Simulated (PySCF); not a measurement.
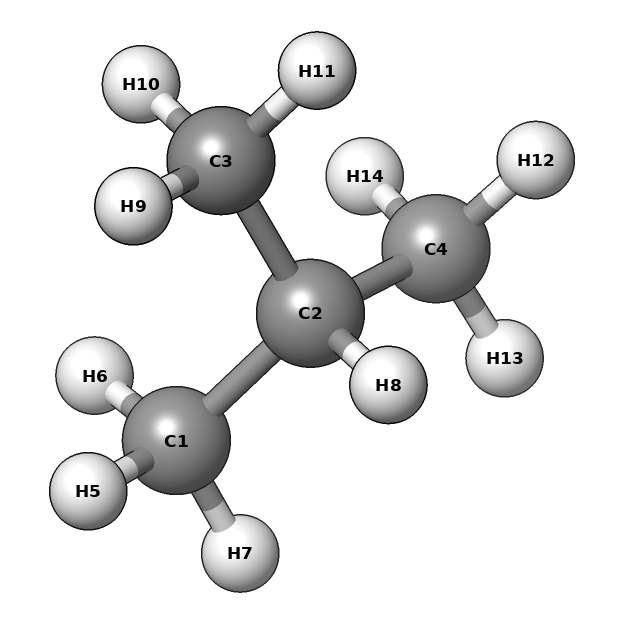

Computed geometry: PBE0-D3(BJ)/def2-SVP optimisation. No frequency run is at hand to confirm it as a minimum. Method: TDDFT ωB97X-D/def2-SVPD, vertical, gas phase, core orbitals frozen in the response (PySCF 2.14.0), and the same with a continuum solvent (IEF-PCM, Bondi radii x 1.2, gas-phase geometry).

How do dipole (D), HOMO–LUMO gap (eV), lowest singlet (eV) change in tetrahydrofuran (ε = 7.4), water (ε = 78.4)?

```
         medium  dipole (D)  HOMO–LUMO gap (eV)  lowest singlet (eV)
      gas phase        0.13               13.28                 9.01
tetrahydrofuran        0.16               13.29                 8.99
          water        0.16               13.29                 9.00
```

Timing: 3 timed runs behind this (TDDFT wB97X-D/def2-SVPD; inputs of 14 atoms) needed 34 to 49 s of wall time each, on one thread (processor not recorded).
